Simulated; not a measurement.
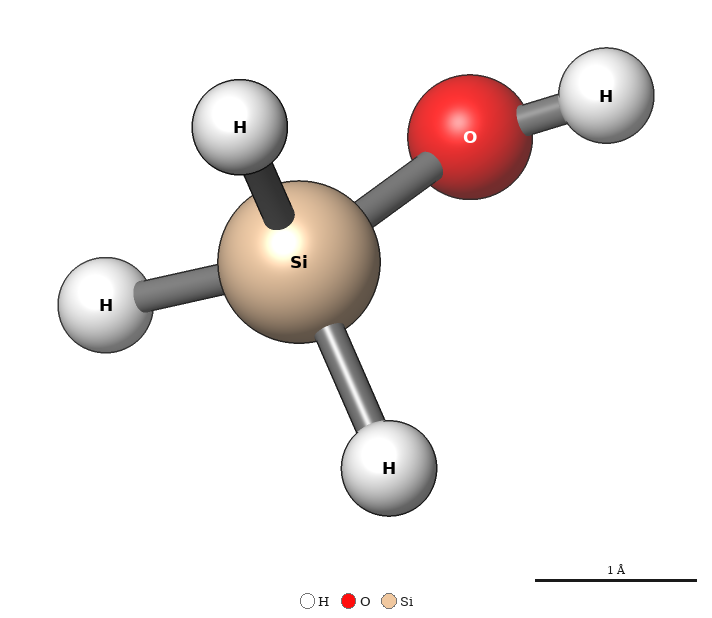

Ball-and-stick drawing of a structure. Every bond is drawn as one stick, whatever its order.

Describe the molecule.

Formula H4OSi. This geometry has Cs symmetry. Coordination: 1 O bent; 1 Si tetrahedral.

The parts below concern this one geometry. Atoms keep their numbers from picture to picture. Computed geometry: PBE0-D4/def2-TZVP optimisation.

Geometry

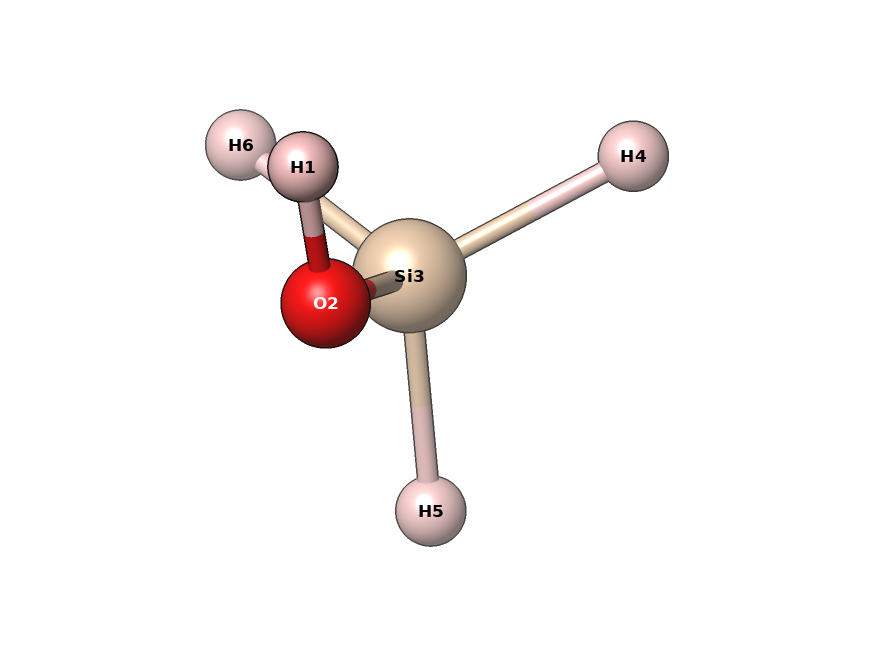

Si3 lies behind O2. The molecule seen a little off the O2–Si3 bond, O2 in front. Depth is shown by fading: the farther an atom, the more it takes the colour of the background.

What is the torsion angle H1–O2–Si3–H4? The sign is positive where the front bond must turn clockwise to cover the back bond.

Answer. 60°, synclinal (gauche).

Electronic properties

Properties computed with RKS PBE0-D4/def2-TZVPP.

What does the calculation give?

- HOMO energy (Kohn–Sham orbital): −8.73 eV
- LUMO energy (Kohn–Sham orbital): 0.04 eV
- HOMO–LUMO gap: 8.77 eV

Vibrations

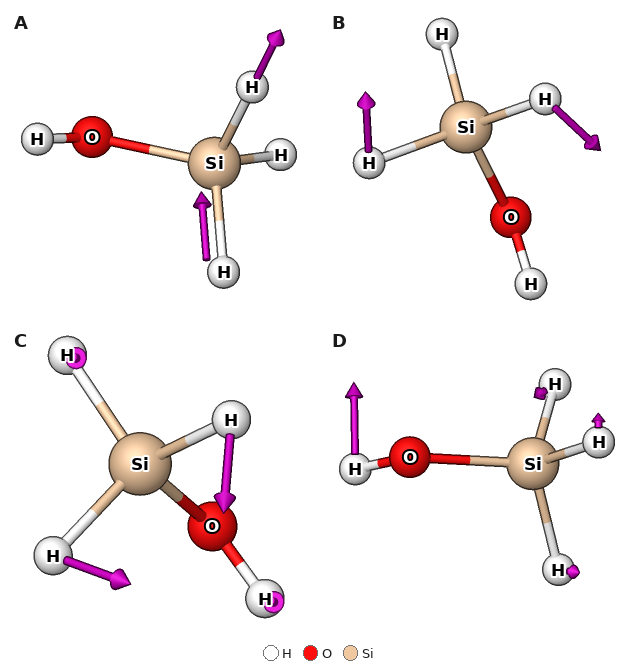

4 normal modes of one molecule or complex, as arrows. Harmonic vibrations computed with RKS PBE0-D4/def2-TZVP at a stationary point of the same level.

Match the panels to the wavenumbers 196 cm⁻¹, 719 cm⁻¹, 967 cm⁻¹, 2208 cm⁻¹.

Answer. A: 2208 cm⁻¹, out-of-phase stretching of 2 Si–H bonds
B: 719 cm⁻¹, H–Si–O bending
C: 967 cm⁻¹, H–Si–H bending
D: 196 cm⁻¹, a torsion or out-of-plane motion in which bond lengths and bond angles hardly change

Charges

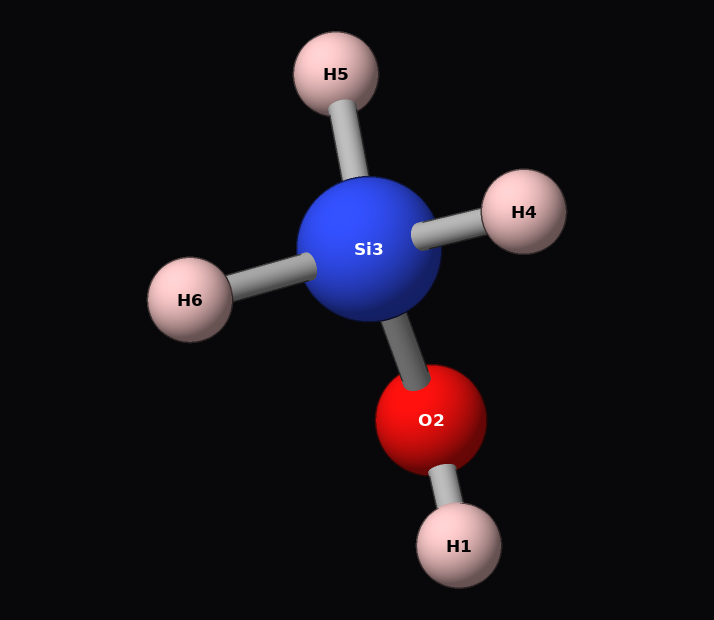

The questions are on Mulliken charges. Method: RKS PBE0-D4/def2-TZVP.

Give the Mulliken charges atom by atom.

```csv
atom,value (e)
H1,0.32
O2,−0.53
Si3,0.33
H4,−0.05
H5,−0.03
H6,−0.05
```

Mulliken values depend strongly on the basis set and can even reverse the polarity of a bond.

Wall-clock times with 6 atoms in the input: PBE0-D4/def2-TZVPP, 0.55 s; PBE0-D4/def2-TZVP relaxation, 4.9 s; PBE0-D4/def2-TZVP vibrational analysis, 11 s. They ran on 4 threads of Arm Neoverse V2. Launch command: `dft run in.yaml --threads 4 --pin off --events-out ev --progress --plain --max-ram 9574MiB`. The times give a sense of scale, and aren't a controlled comparison. The hosts were shared, so the times are rough. The program was a development build.
